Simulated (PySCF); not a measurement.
# C4H6N (SMILES C#C[C@H]([CH2])N) (doublet): what the fields show

```xyz
11

C     2.1129   -0.6102    0.2622
C     0.9830   -0.2253    0.3694
C    -0.4065    0.2671    0.3711
C    -1.2389   -0.9028    0.0261
N    -0.5973    1.3834   -0.5434
H     3.1048   -0.9504    0.2108
H    -0.6337    0.6242    1.3868
H    -1.4579   -1.6408    0.7713
H    -1.4549   -1.1194   -1.0016
H     0.0968    2.1034   -0.3738
H    -0.5030    1.0735   -1.5049
```

Geometry: GFN2-xTB.

Computed with PySCF, UKS B3LYP, pcH-1 on C H N, non-relativistic, mean-field spin-orbit, GIAO.

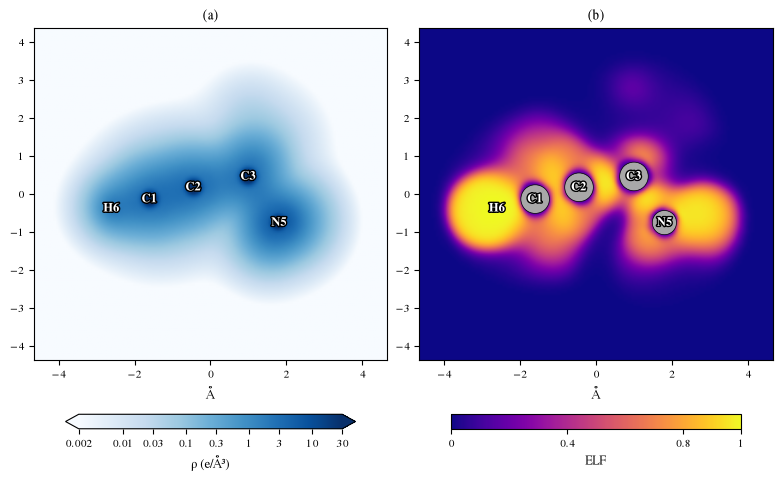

Figure 1. (a) electron density; (b) ELF on the plane of atoms C2, C3 and N5. Grey discs cover the atomic cores in the ELF map.

Q: Describe what can be read from this map.

A: The section cuts through C, N and H sites. C–C (1.20 Å): ρ at the midpoint is about 2.8 e/Å³; the ELF peaks at about 0.85 between the atoms: a short, multiple covalent bond. C–N (1.46 Å): ρ is about 1.9 e/Å³ halfway; the ELF peaks at about 0.95 between the atoms: a covalent bond. C–H (1.05 Å): the density is about 2.2 e/Å³ at the midpoint; the ELF climbs to about 1 towards the hydrogen, as it does in any bond to H: an ordinary covalent bond to hydrogen. The ELF also peaks beside N5, away from the bonds: non-bonding electrons, paired or unpaired.

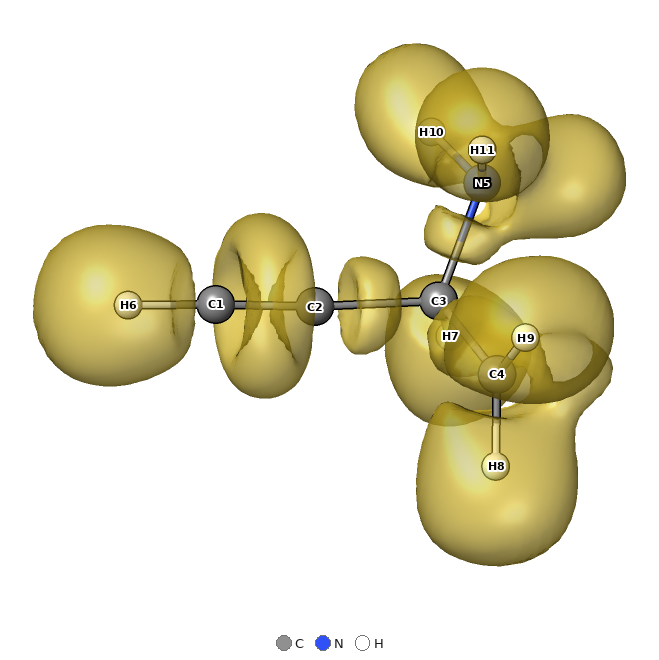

Figure 2. Isosurface of the electron localisation function at 0.75 (yellow), seen at an oblique angle. Only the valence region is drawn (cores and ρ < 0.01 e/Å³ removed).

Q: Describe the localisation domains.

A: At this value the surface marks out two regions between bonded C–C atoms (shared pairs), two regions around hydrogen nuclei, one joined region spread over several atoms (C, H), in which their bonds and any lone pairs are merged and one joined region spread over several atoms (H, N), in which their bonds and any lone pairs are merged.

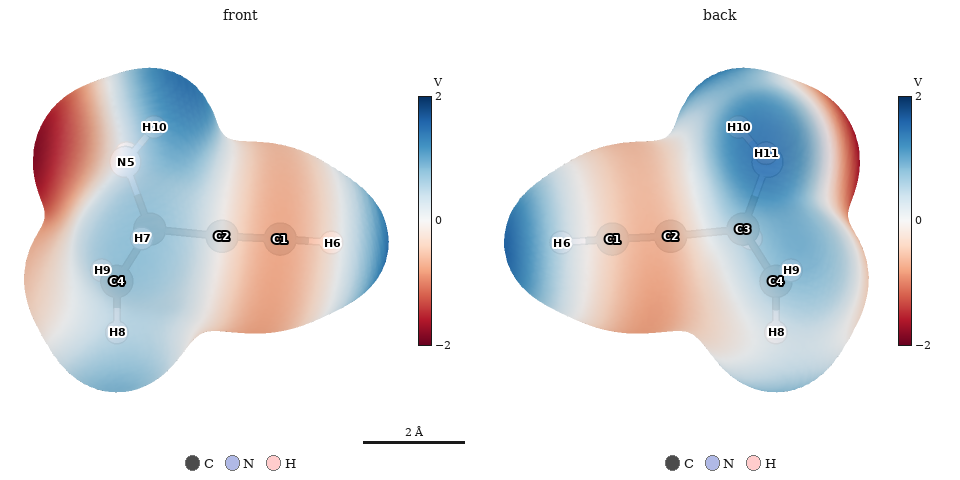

Figure 3. The electrostatic potential painted on the density surface at 0.002 e/bohr³, seen from the front and from behind; red is negative and blue positive.

Q: Where is the surface potential most negative and most positive?

A: The most negative region (about −1.8 V) lies over N5, the most positive (about +1.5 V) over H6, H10 and H11. N5 is a likely acceptor of a hydrogen bond.

Run time: the PySCF run behind this (11 atoms in its input) took 17 s of wall time on one thread of Arm Neoverse V2, with a peak memory of 0.65 GiB. The host was shared with other jobs, which can slow a run.
